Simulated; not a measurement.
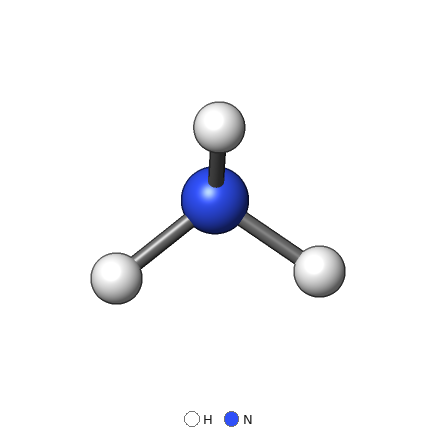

Harmonic vibrations computed with RKS PBE0-D4/def2-TZVP at a stationary point of the same level.

> How many imaginary frequencies does it have?

A minimum: no imaginary frequency, and the lowest mode lies at 1031 cm⁻¹.

> How many vibrational modes are there, and where do they lie?

6 modes: 1031, 1670, 1670, 3502, 3632, 3632 cm⁻¹.

Cost: the PBE0-D4/def2-TZVP vibrational analysis behind this (4 atoms in its input) needed 1.5 s of wall time on 4 threads of AMD EPYC 7R13. The host was shared, so the time is rough. The program was a development build.
